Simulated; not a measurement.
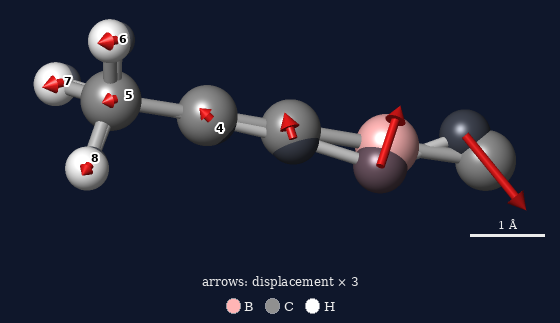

A relaxation of C4H3B. The starting structure is drawn faded, the final one solid; red arrows show the displacements, magnified 3 times. The two geometries are superimposed by the best rigid fit.

A ball-and-stick model, seen at a tilt.



The calculation used RKS PBE-D4/def2-SVP. Set-up: force threshold 0.03 eV/Å; at most 250 steps.

**Which element moves most?**

Carbon: up to 0.44 Å, against 0.33 Å for boron.

**Describe the change and its energy.**

The largest move after the best rigid fit is that of a C atom, 0.44 Å. By element the largest moves are C 0.44 Å, B 0.33 Å, H 0.11 Å. Some distances before and after: B–C 1.319 → 1.448 Å, B–C 1.426 → 1.476 Å, C–H 1.094 → 1.111 Å, C–C 1.236 → 1.248 Å. Among the angles between lasting bonds that change: C–B–C 144.2° → 178.9°, B–C–C 175.5° → 179.8°. Over 8 geometry steps the energy falls by 0.562 eV. The largest force component goes from 4.4 to 0.015 eV/Å.

The run behind this (8 atoms in its input) took 30 s of wall time on 2 threads of Arm Neoverse V1. Launch command: `dft run in.yaml --threads 2 --pin off --events-out ev --progress --plain --max-ram 4352MiB`. The host was shared, and the program was a development build.
